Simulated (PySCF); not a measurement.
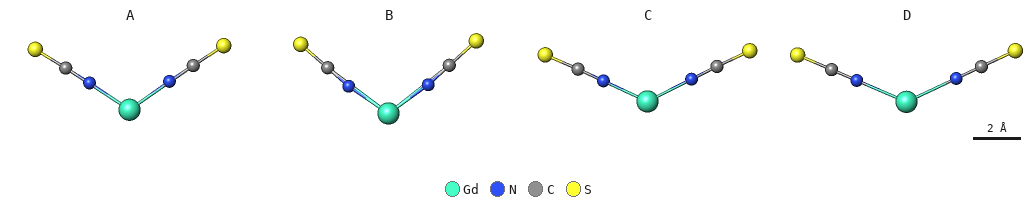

4 geometries from one relaxation of GdC2N2S2 (charge +1), in shuffled order. The picture is a ball-and-stick view, seen at a tilt.

These are results of RKS PBE0, Gd lcecp-1-SVP with ECP53, N def2-SVP, C def2-SVP, S def2-SVP; non-relativistic Hamiltonian with scalar-relativistic core potentials; density fitting (PySCF), not measurements. Set-up: symmetry kept (C2v).

Order the frames from highest to lowest energy.

D, C, A, B. They are steps 0, 4, 8, 16, at +110.6 kJ/mol, +10.9 kJ/mol, +1.89 kJ/mol relative to the last. After 16 geometry steps the energy has fallen by 110.6 kJ/mol. Largest force component: 4.5 eV/Å at the start, 0.0074 eV/Å at the end. The largest moves after the best rigid fit, 1.01 Å, are those of S atoms. By element the largest moves are S 1.01 Å, C 0.61 Å, N 0.50 Å, Gd 0.50 Å. Some distances before and after: Gd–N 2.355 → 2.098 Å, C–Gd 3.545 → 3.313 Å, C–S 1.610 → 1.555 Å, C–N 1.190 → 1.221 Å. Among the angles between lasting bonds that change: N–Gd–N 131.8° → 110.1°, Gd–N–C 180.0° → 173.0°.

The PySCF run behind this (7 atoms in its input) took 86 s of wall time on 2 threads of Intel Xeon 6975P-C (Granite Rapids). The host was shared with other jobs.
